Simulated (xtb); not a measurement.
Single-point calculation, with input and output: C2H6BNSi

The run: single-point calculation of C2H6BNSi, SMILES BNC1=C[SiH2]1. Method and program: GFN2-xTB (xtb 6.7.1).

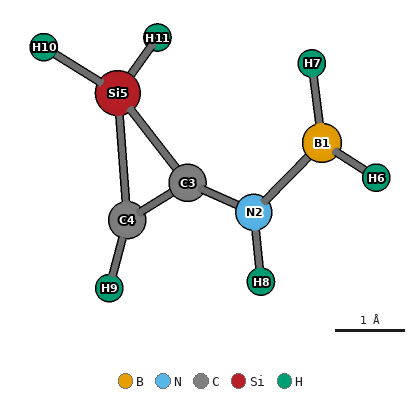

Figure 1. The input geometry (ball-and-stick view, seen at a tilt; atoms are numbered from 1 in the order of the input).

Input (start.xyz)
```
11
start
B      0.28643     1.07334     2.14409
N     -0.59164     0.02602     1.07091
C     -0.24862    -0.27227    -0.21960
C     -0.72728    -1.02203    -1.23206
Si     0.83639    -0.14688    -1.72673
H     -0.12509     1.23858     3.22796
H      1.26438     1.58503     1.75535
H     -1.44424    -0.43476     1.37693
H     -1.57152    -1.67013    -1.38951
H      0.80172     1.04577    -2.56435
H      2.11168    -0.85131    -1.77841
```

Run as:
```bash
xtb start.xyz --gfn2 > xtb.out
```

Log
```
* xtb version 6.7.1
   ID    Z sym.   atoms
    1    5 B      1
    2    7 N      2
    3    6 C      3, 4
    4   14 Si     5
    5    1 H      6-11

           -------------------------------------------------
          |                Calculation Setup                |
           -------------------------------------------------

          program call               : xtb start.xyz --gfn2
          coordinate file            : start.xyz
          omp threads                :                     1

           -------------------------------------------------
          |                 G F N 2 - x T B                 |
           -------------------------------------------------

      * Hamiltonian:
        H0-scaling (s, p, d)           1.850000    2.230000    2.230000
        zeta-weighting                 0.500000
      * Dispersion:
        s8                             2.700000
        a1                             0.520000
        a2                             5.000000
        s9                             5.000000
      * Repulsion:
        kExp                           1.500000    1.000000
        rExp                           1.000000
      * Coulomb:
        alpha                          2.000000
        third order                    shell-resolved
        anisotropic                    true
        a3                             3.000000
        a5                             4.000000
        cn-shift                       1.200000
        cn-exp                         4.000000
        max-rad                        5.000000

          ...................................................
          :                      SETUP                      :
          :.................................................:
          :  # basis functions                  32          :
          :  # atomic orbitals                  31          :
          :  # shells                           17          :
          :  # electrons                        26          :
          :  max. iterations                   250          :
          :  Hamiltonian                  GFN2-xTB          :
          :  restarted?                      false          :
          :  GBSA solvation                  false          :
          :  PC potential                    false          :
          :  electronic temp.          300.0000000     K    :
          :  accuracy                    1.0000000          :
          :  -> integral cutoff          0.2500000E+02      :
          :  -> integral neglect         0.1000000E-07      :
          :  -> SCF convergence          0.1000000E-05 Eh   :
          :  -> wf. convergence          0.1000000E-03 e    :
          :  Broyden damping             0.4000000          :
          :  net charge                          0          :
          :  unpaired electrons                  0          :
          ...................................................

 iter      E             dE          RMSdq      gap      omega  full diag
   1    -13.0621955 -0.130622E+02  0.825E+00    3.78       0.0  T
   2    -12.6652669  0.396929E+00  0.772E+00    0.82       1.0  T
   3    -13.1269690 -0.461702E+00  0.509E+00    4.05       1.0  T
   4    -13.2430892 -0.116120E+00  0.301E+00    3.56       1.0  T
   5    -13.2581654 -0.150762E-01  0.217E+00    3.45       1.0  T
   6    -13.2756410 -0.174756E-01  0.131E+00    2.77       1.0  T
   7    -13.2872560 -0.116150E-01  0.597E-01    2.38       1.0  T
   8    -13.2884053 -0.114926E-02  0.221E-01    2.15       1.0  T
   9    -13.2882670  0.138255E-03  0.201E-01    1.99       1.0  T
  10    -13.2884745 -0.207483E-03  0.466E-02    2.10       1.0  T
  11    -13.2884849 -0.103801E-04  0.213E-02    2.11       1.4  T
  12    -13.2884857 -0.870009E-06  0.175E-02    2.09       1.7  T
  13    -13.2884871 -0.135379E-05  0.229E-03    2.10      13.2  T
  14    -13.2884871 -0.130197E-07  0.562E-04    2.10      53.6  T
  15    -13.2884871 -0.142027E-09  0.406E-04    2.10      74.3  T

   *** convergence criteria satisfied after 15 iterations ***

         #    Occupation            Energy/Eh            Energy/eV
      -------------------------------------------------------------
         1        2.0000           -0.7050277             -19.1848
       ...           ...                  ...                  ...
         7        2.0000           -0.4572880             -12.4434
         8        2.0000           -0.4494797             -12.2310
         9        2.0000           -0.4363118             -11.8726
        10        2.0000           -0.4171541             -11.3513
        11        2.0000           -0.3862735             -10.5110
        12        2.0000           -0.3487000              -9.4886
        13        2.0000           -0.3356482              -9.1335 (HOMO)
        14                         -0.2584483              -7.0327 (LUMO)
        15                         -0.1916565              -5.2152
        16                         -0.1714009              -4.6641
        17                         -0.1394074              -3.7935
        18                         -0.1053319              -2.8662
       ...                                ...                  ...
        31                          0.7694504              20.9378
      -------------------------------------------------------------
                  HL-Gap            0.0771999 Eh            2.1007 eV
             Fermi-level           -0.2970483 Eh           -8.0831 eV

 SCC (total)                   0 d,  0 h,  0 min,  0.006 sec
 SCC setup                      ...        0 min,  0.000 sec (  1.077%)
 Dispersion                     ...        0 min,  0.000 sec (  0.805%)
 classical contributions        ...        0 min,  0.000 sec (  0.137%)
 integral evaluation            ...        0 min,  0.001 sec ( 11.707%)
 iterations                     ...        0 min,  0.004 sec ( 61.815%)
 molecular gradient             ...        0 min,  0.001 sec ( 23.014%)
 printout                       ...        0 min,  0.000 sec (  1.226%)

         :::::::::::::::::::::::::::::::::::::::::::::::::::::
         ::                     SUMMARY                     ::
         :::::::::::::::::::::::::::::::::::::::::::::::::::::
         :: total energy             -13.111699297913 Eh    ::
         :: gradient norm              0.122398311399 Eh/a0 ::
         :: HOMO-LUMO gap              2.100715702831 eV    ::
         ::.................................................::
         :: SCC energy               -13.288480146181 Eh    ::
         :: -> isotropic ES            0.033431202410 Eh    ::
         :: -> anisotropic ES          0.008266547299 Eh    ::
         :: -> anisotropic XC          0.007968933477 Eh    ::
         :: -> dispersion             -0.006282280466 Eh    ::
         :: repulsion energy           0.176780848268 Eh    ::
         :: add. restraining           0.000000000000 Eh    ::
         :: total charge               0.000000000000 e     ::
         :::::::::::::::::::::::::::::::::::::::::::::::::::::

           -------------------------------------------------
          |                Property Printout                |
           -------------------------------------------------

    * Orbital Energies and Occupations

         #    Occupation            Energy/Eh            Energy/eV
      -------------------------------------------------------------
         1        2.0000           -0.7050277             -19.1848
         2        2.0000           -0.6063125             -16.4986
         3        2.0000           -0.5477084             -14.9039
         4        2.0000           -0.5332014             -14.5091
         5        2.0000           -0.5024816             -13.6732
         6        2.0000           -0.4789177             -13.0320
         7        2.0000           -0.4572880             -12.4434
         8        2.0000           -0.4494797             -12.2310
         9        2.0000           -0.4363118             -11.8726
        10        2.0000           -0.4171541             -11.3513
        11        2.0000           -0.3862735             -10.5110
        12        2.0000           -0.3487000              -9.4886
        13        2.0000           -0.3356482              -9.1335 (HOMO)
        14                         -0.2584483              -7.0327 (LUMO)
        15                         -0.1916565              -5.2152
        16                         -0.1714009              -4.6641
        17                         -0.1394074              -3.7935
        18                         -0.1053319              -2.8662
        19                         -0.0884235              -2.4061
        20                         -0.0817652              -2.2249
        21                         -0.0369870              -1.0065
        22                          0.1369175               3.7257
        23                          0.2045359               5.5657
        24                          0.2347872               6.3889
       ...                                ...                  ...
        31                          0.7694504              20.9378
      -------------------------------------------------------------
                  HL-Gap            0.0771999 Eh            2.1007 eV
             Fermi-level           -0.2970483 Eh           -8.0831 eV

     #   Z          covCN         q      C6AA      α(0)
     1   5          2.632     0.254    17.928     7.151
     2   7          2.525    -0.240    26.311     7.618
     3   6          2.770    -0.033    28.795     8.788
     4   6          2.787    -0.176    32.569     9.348
     5  14          3.599     0.373   101.312    19.333
     6   1          0.939    -0.080     4.905     3.463
     7   1          0.939    -0.077     4.828     3.435
     8   1          0.860     0.152     1.389     1.846
     9   1          0.926     0.017     2.774     2.604
    10   1          0.920    -0.095     5.398     3.634
    11   1          0.920    -0.095     5.399     3.634

 Mol. C6AA /au·bohr⁶  :       1780.407379
 Mol. C8AA /au·bohr⁸  :      55462.924559
 Mol. α(0) /au        :         70.854795

Wiberg/Mayer (AO) data.
largest (>0.10) Wiberg bond orders for each atom

 ---------------------------------------------------------------------------
     #   Z sym  total        # sym  WBO       # sym  WBO       # sym  WBO
 ---------------------------------------------------------------------------
     1   5      3.262 --     2      1.162     7      0.986     6      0.984
                             4      0.105
     2   7      3.447 --     3      1.207     1      1.162     8      0.946
     3   6      3.910 --     4      1.698     2      1.207     5      0.927
     4   6      3.939 --     3      1.698     5      1.025     9      0.956
                             1      0.105
     5  14      3.800 --     4      1.025     3      0.927    11      0.868
                            10      0.868
     6   1      0.994 --     1      0.984
     7   1      0.994 --     1      0.986
     8   1      0.977 --     2      0.946
     9   1      1.000 --     4      0.956
    10   1      0.991 --     5      0.868
    11   1      0.991 --     5      0.868
 ---------------------------------------------------------------------------

Topologies differ in total number of bonds
Writing topology from bond orders to xtbtopo.mol

molecular dipole:
                 x           y           z       tot (Debye)
 q only:        0.097       0.123       0.136
   full:       -0.005       0.068       0.171       0.469
molecular quadrupole (traceless):
                xx          xy          yy          xz          yz          zz
 q only:       -0.104      -0.040      -0.907      -1.287      -0.134       1.011
  q+dip:        1.981       2.166      -2.119      -3.410      -0.978       0.138
   full:        1.299       0.366      -1.212      -2.664      -1.541      -0.087

           -------------------------------------------------
          | TOTAL ENERGY              -13.111699297913 Eh   |
          | GRADIENT NORM               0.122398311399 Eh/α |
          | HOMO-LUMO GAP               2.100715702831 eV   |
           -------------------------------------------------

------------------------------------------------------------------------
------------------------------------------------------------------------
 total:
 *  cpu-time:     0 d,  0 h,  0 min,  0.013 sec
 * ratio c/w:     1.000 speedup
 SCF:
 *  cpu-time:     0 d,  0 h,  0 min,  0.006 sec
 * ratio c/w:     1.000 speedup
```

Standard error
```
normal termination of xtb
```

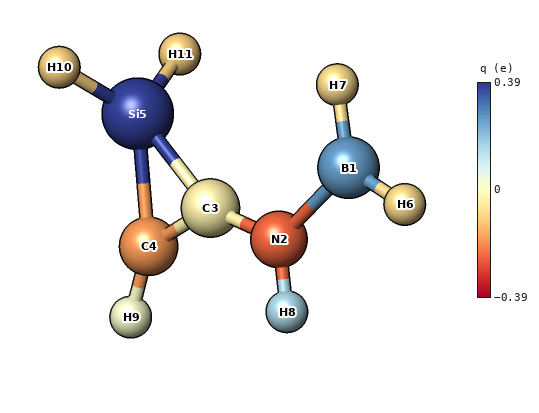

Figure 2. Mulliken charges, as the colour of each atom (ball-and-stick view, seen at a tilt; atoms are numbered from 1 in the order of the input). By element: B +0.25, N −0.24, C −0.18 to −0.03, Si +0.37 and H −0.10 to +0.15 e.

Key numbers

```tsv
quantity	value
outcome	converged
electrons treated	26
total energy	−13.111699 hartree
dispersion energy	−0.006282 hartree
basis functions	32
HOMO	−9.13 eV
LUMO	−7.03 eV
dipole moment	0.47 D
hardware	1 thread of Arm Neoverse V1, 24 GiB of memory available, shared host
peak memory	0.077 GiB
```
